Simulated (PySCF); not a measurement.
# C$_{8}$H$_{18}$Si: what the fields show

```yaml
atoms:
  - { symbol: C, position_ang: [2.2232, 1.5757, 0.7411] }
  - { symbol: C, position_ang: [2.1821, 0.4142, 0.1060] }
  - { symbol: C, position_ang: [2.9746, -0.7695, 0.5690] }
  - { symbol: C, position_ang: [1.3278, 0.1853, -1.0974] }
  - { symbol: Si, position_ang: [-0.2727, -0.7928, -0.6999] }
  - { symbol: C, position_ang: [-1.3224, -0.9054, -2.2831] }
  - { symbol: C, position_ang: [-1.2311, 0.0751, 0.7134] }
  - { symbol: C, position_ang: [-1.6915, 1.4771, 0.3182] }
  - { symbol: C, position_ang: [-2.4286, -0.7545, 1.1707] }
  - { symbol: H, position_ang: [2.8280, 1.7245, 1.6198] }
  - { symbol: H, position_ang: [1.6565, 2.4290, 0.4084] }
  - { symbol: H, position_ang: [3.6289, -1.1208, -0.2284] }
  - { symbol: H, position_ang: [3.5821, -0.5196, 1.4351] }
  - { symbol: H, position_ang: [2.3053, -1.5873, 0.8319] }
  - { symbol: H, position_ang: [1.0589, 1.1427, -1.5437] }
  - { symbol: H, position_ang: [1.8937, -0.3700, -1.8459] }
  - { symbol: H, position_ang: [0.0656, -2.1625, -0.2630] }
  - { symbol: H, position_ang: [-1.5769, 0.0773, -2.6697] }
  - { symbol: H, position_ang: [-0.7923, -1.4380, -3.0666] }
  - { symbol: H, position_ang: [-2.2499, -1.4377, -2.0978] }
  - { symbol: H, position_ang: [-0.5529, 0.1797, 1.5673] }
  - { symbol: H, position_ang: [-0.8464, 2.0942, 0.0237] }
  - { symbol: H, position_ang: [-2.1920, 1.9657, 1.1537] }
  - { symbol: H, position_ang: [-2.3922, 1.4300, -0.5130] }
  - { symbol: H, position_ang: [-2.9255, -0.2808, 2.0167] }
  - { symbol: H, position_ang: [-3.1539, -0.8533, 0.3658] }
  - { symbol: H, position_ang: [-2.1184, -1.7521, 1.4728] }
```

Geometry: GFN2-xTB.

These are results of PBE0/pcSseg-1, SCF density, gas phase, non-relativistic (PySCF), not measurements.

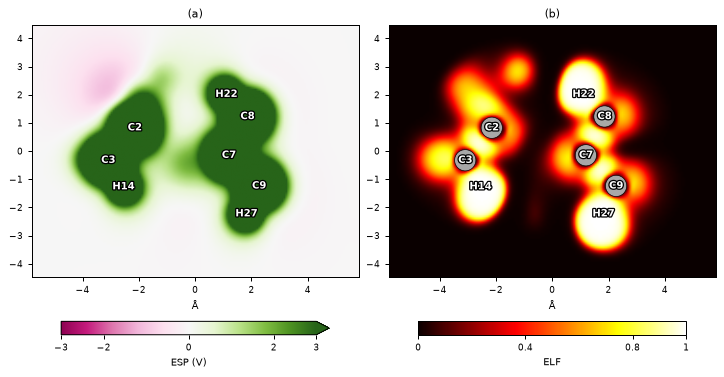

Figure 1. (a) electrostatic potential; (b) ELF on the plane of atoms C7, C9 and H27. Grey discs cover the atomic cores in the ELF map.

What does the map show?

- The section cuts through C and H sites.
- C–H (1.09 Å): the ELF climbs to about 1 towards the hydrogen, as it does in any bond to H; a covalent bond by its length.
- C–C (1.50 Å): the ELF peaks at about 0.95 between the atoms; a covalent bond.
- In this plane, outside the dense part of the molecule, the potential is most negative (−1.1 V) near C1, which lies off the plane.

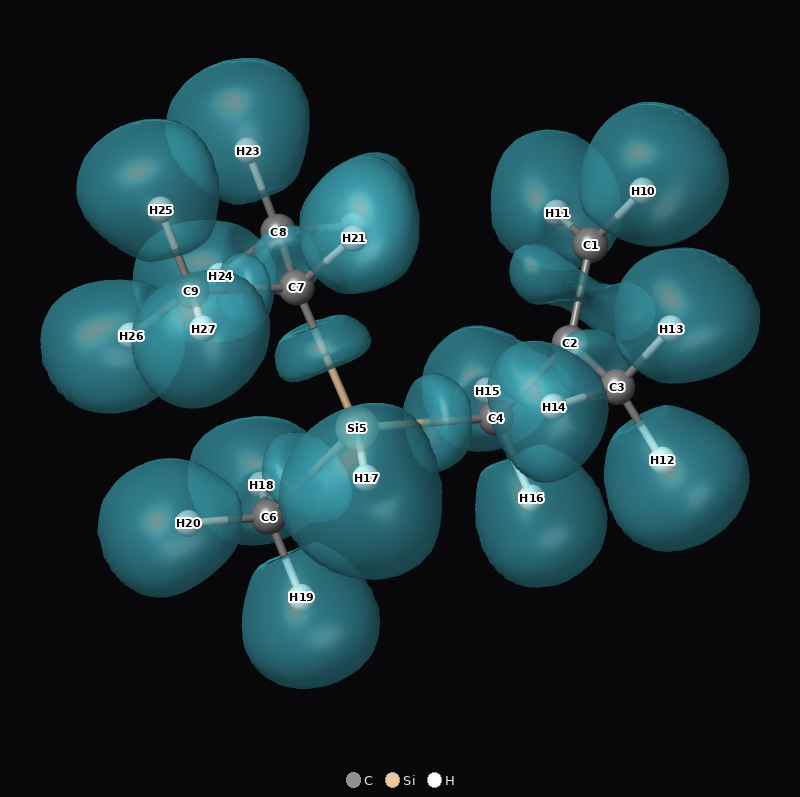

Figure 2. Isosurface of the ELF at 0.8 (cyan), seen at a tilt. Core shells and regions of very low density are left out.

Where are the electrons localised?

The surface consists of five regions between bonded C–C atoms (shared pairs), three regions between bonded C–Si atoms (shared pairs) and 18 regions around hydrogen nuclei. Profiles from the grid: C–C (1.32 Å): the ELF peaks at about 0.95 between the atoms: a multiple bond. C–Si (1.90 Å): the ELF peaks at about 0.95 between the atoms; localised, covalent bonding.

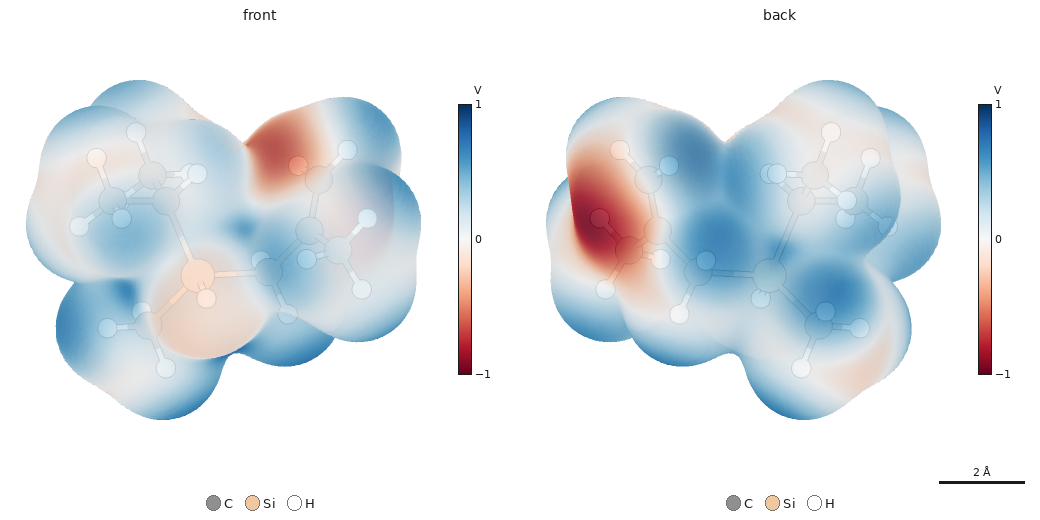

Figure 3. The molecular electrostatic potential painted on the density surface at 0.002 e/bohr³, seen from the front and from behind; the colour scale runs from red (negative) to blue (positive).

Describe the electrostatic potential map.

The most negative region (about −0.9 V) lies over the π face of C1 and C2, the most positive (about +0.7 V) over the H and Si atoms.

What dipole moment does the calculation give?

Its dipole moment is 0.44 D.

Time and hardware: the PBE0/pcSseg-1 NMR shielding run behind this (27 atoms in its input) took 2.3 min of wall time on one thread of Arm Neoverse N1, with a peak memory of 1.2 GiB. The host was shared with other jobs.
